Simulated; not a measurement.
Consider Li2H4Pt (built on the sites of a database entry of Na2H4Pt), space group I4/mmm.

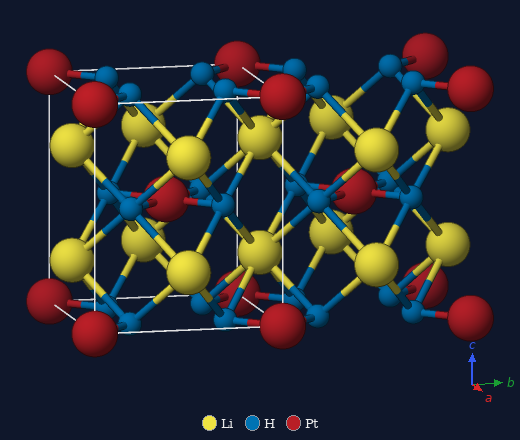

The structure (lithium yellow, hydrogen blue, platinum red). 1×2×1 conventional cells are drawn. Some periodic images of atoms are drawn too.

Symmetry: I4/mmm, No. 139, tetragonal system. Conventional cell: a = 4.737 Å, b = 4.737 Å, c = 5.710 Å, α = 90.00°, β = 90.00°, γ = 90.00°. Nearest to Li lie 8 H at 2.20 Å. Nearest to H lie 1 Pt at 1.65 Å. Nearest to Pt lie 4 H at 1.65 Å. Farther neighbours are not listed.

```
Li H Pt
1.0
    -2.36850    2.36850    2.85494
     2.36850   -2.36850    2.85494
     2.36850    2.36850   -2.85494
Li H Pt
2 4 1
Direct
  0.75000 0.25000 0.50000
  0.25000 0.75000 0.50000
  0.24585 0.24585 0.49170
  0.24585 0.75415 0.00000
  0.75415 0.75415 0.50830
  0.75415 0.24585 0.00000
  0.00000 0.00000 0.00000
```

Level of theory: DFT PBEsol, scalar-relativistic, plane waves, PAW. Run with cutoff 420 eV, 8×8×8 k-mesh, fixed occupations. Spin-orbit coupling is left out, which can matter for the heavy elements here. The starting cell was built on a prototype and not taken from a measurement, so the phase need not exist.

Give the static dielectric tensor (ions relaxed, fixed cell) at this level of theory.

With one main axis (tetragonal system), two principal values must be equal and the third, along that axis, is free. Polar modes add to the electronic screening, so the static value lies above ε∞ (4.98 on average), here by 4.69. The principal values of the static dielectric tensor (ions relaxed, fixed cell) are 9.47, 9.77 and 9.77.

Static dielectric tensor (ions relaxed, fixed cell):

```
9.77 0.00 0.00
0.00 9.77 0.00
0.00 0.00 9.47
```

Measured cost: 96 s on 8 threads of Arm Neoverse V2, shared host (DFPT phonons and Raman tensors, PBEsol, Li2H4Pt, 7 atoms, k-mesh 8×8×8, cutoff 420 eV).

[Logs are printed without paths, hosts, clocks, repeated set-up lines and the standing remarks that a program may print on its own settings, such as how far it seeks lower states.]

[Hosts, paths, dates, database ids (printed as entryN), source tags and the programs' standing remarks are cut or masked in the printed files.]
